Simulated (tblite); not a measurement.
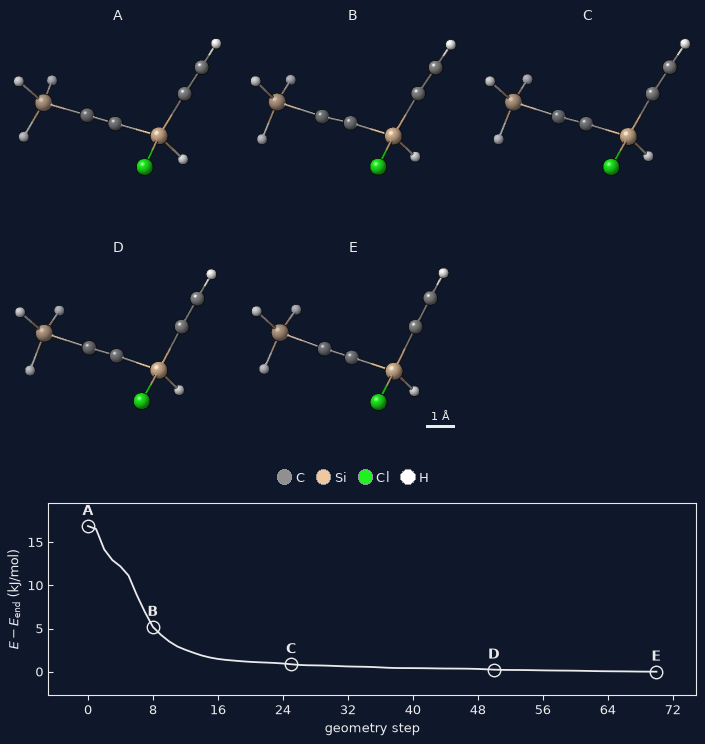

Frames of a relaxation of C₄H₅ClSi₂ (charge +1, multiplicity 2), marked on the history of the run. The picture is a ball-and-stick view, seen at a tilt.

Level of theory: GFN2-xTB geometry optimisation, gas phase in tblite 0.8.0. 

Question: What happens along the run?

Answer: The largest move after the best rigid fit is that of an H atom, 0.40 Å. Largest moves by element: H 0.40 Å, C 0.27 Å, Si 0.15 Å, Cl 0.12 Å. Among the contacts that change: Cl–Si 2.046 → 1.993 Å, C–Si 1.873 → 1.842 Å, C–Si 1.867 → 1.895 Å, H–Si 1.491 → 1.469 Å. Bond angles that change, for instance: H–Si–H 108.0° → 120.7°, C–Si–H 110.2° → 98.3°, C–Si–H 110.1° → 98.7°. After 70 geometry steps the energy has fallen by 16.9 kJ/mol. Cost: 0.59 s on 1 thread of Arm Neoverse V1 (shared host). From step 0 to 8: an H atom moves most (0.17 Å), energy −11.7 kJ/mol. From step 8 to 25: H atoms move most (0.11 Å), energy −4.32 kJ/mol. From step 25 to 50: an H atom moves most (0.17 Å), energy −0.63 kJ/mol. From step 50 to 70: an H atom moves most (0.13 Å), energy −0.23 kJ/mol.
